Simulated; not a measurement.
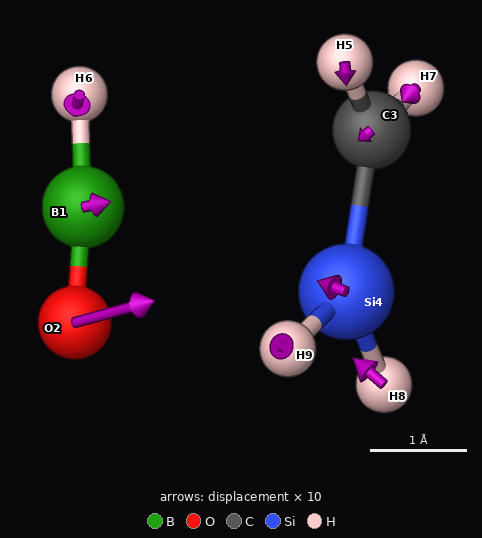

A relaxation of CH5BOSi. The starting structure is drawn; purple arrows show the displacements, 10 times their true length. The two geometries are superimposed by the best rigid fit.

The picture is a ball-and-stick view, seen at a tilt.



Theory: RKS PBE0-D4/def2-TZVP. Settings: force threshold 0.005 eV/Å; at most 200 steps.

**Describe the change and its energy.**

O2 moves most after the best rigid fit: 0.11 Å. Largest moves by element: O 0.11 Å, H 0.05 Å, Si 0.04 Å, B 0.03 Å, C 0.02 Å. Some distances before and after: C3–Si4 1.723 → 1.701 Å, B1–H6 1.192 → 1.172 Å, C3–H5 1.102 → 1.084 Å, Si4–H8 1.493 → 1.476 Å. Over 6 accepted moves (7 points after the start) the energy falls by 3.96 kJ/mol. The largest force component goes from 1.1 to 0.0028 eV/Å. The line search rejected the trial step at point 2 of the run, counted from 0. Cost: 33 s on 2 threads of Arm Neoverse V1 (shared host).

Limits of the set-up: the start holds two separate molecules, 3.1 Å apart at their closest, whose relative position is a soft coordinate.
